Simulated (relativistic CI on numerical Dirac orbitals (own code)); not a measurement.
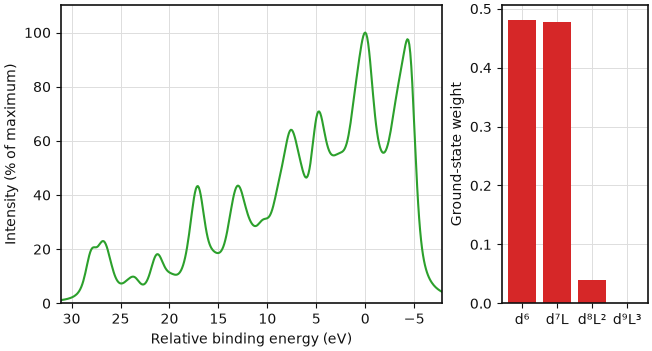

3p photoemission of nominal Ni⁴⁺ (d⁶) with Δ = −0.8, U_dd = 6.8, U_pd = 8.2, 10Dq = −0.4 (ligand 0), V(eg) = 0.82, V(t2g) = −1.4 eV, final-state hopping scaled by 1. Charge-transfer multiplet model of a cubic metal–ligand cluster, up to 3 ligand holes (L), atomic integrals computed for Dirac–Coulomb–Breit ions and scaled by 0.7, 300 K, Voigt broadening (Lorentzian 0.9 eV, Gaussian 0.8 eV). Energies are counted from the highest peak in the lower part of the range.

Question: Describe the spectrum and the ground state.

Answer: The main maxima lie at −4.3 eV (98), 0.0 eV (100), 4.7 eV (71), 7.6 eV (64), 13.0 eV (43), 17.1 eV (43), 21.2 eV (18), 23.7 eV (10) and 26.8 eV (23), heights in % of the largest. The ground state is 48 % d⁶, 48 % d⁷L and 4 % d⁸L², with 6.56 d electrons and S = 1.99.
